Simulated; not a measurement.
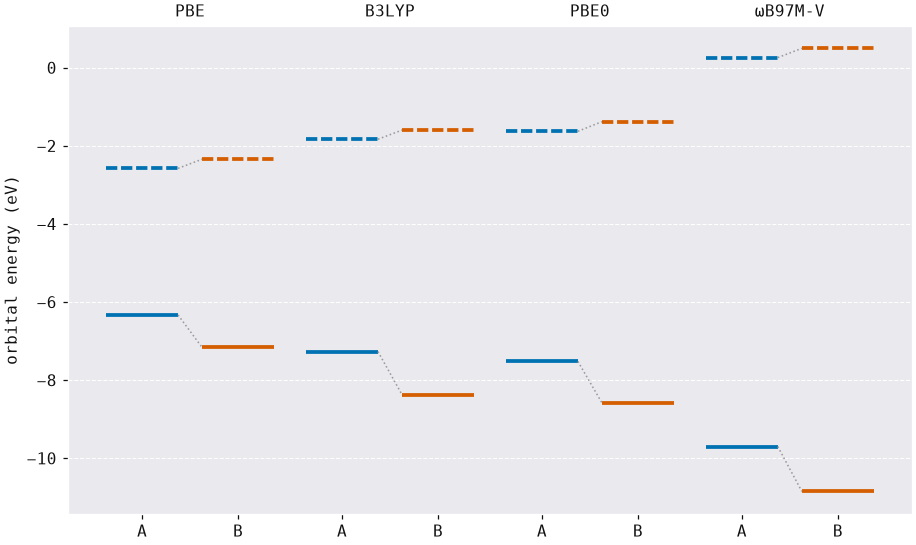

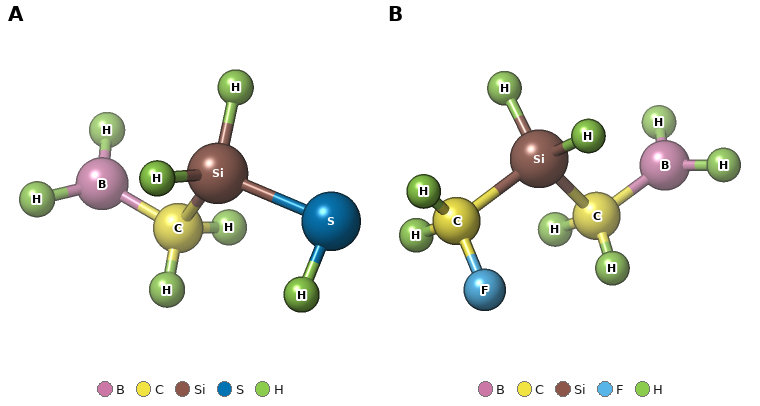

One change: A, CH₇BSSi (SMILES BC[SiH2]S), becomes B, C₂H₈BFSi (SMILES BC[SiH2]CF). SH on Si is replaced by CH₂F (bound through C). HOMO (solid) and LUMO (dashed) computed in def2-TZVPP at PBE0-D4/def2-TZVP geometries, both minima by their frequencies, gas phase. Empty levels above zero depend strongly on the basis.

> What does the change do to HOMO and LUMO?

PBE: the HOMO falls by 0.83 eV, the LUMO rises by 0.23 eV, and the separation goes from 3.76 to 4.82 eV. B3LYP: the HOMO falls by 1.10 eV, the LUMO rises by 0.23 eV, and the separation goes from 5.44 to 6.77 eV. PBE0: the HOMO falls by 1.06 eV, the LUMO rises by 0.25 eV, and the separation goes from 5.89 to 7.20 eV. ωB97M-V: the HOMO falls by 1.15 eV, the LUMO rises by 0.24 eV, and the separation goes from 9.96 to 11.35 eV.

> Do the functionals agree on the effect?

They agree on the direction for both levels; the HOMO shift lies between −1.15 and −0.83 eV and the LUMO shift between 0.23 and 0.25 eV, while the separations themselves differ by up to 6.5 eV between functionals.

Note: one conformer of each flexible molecule.
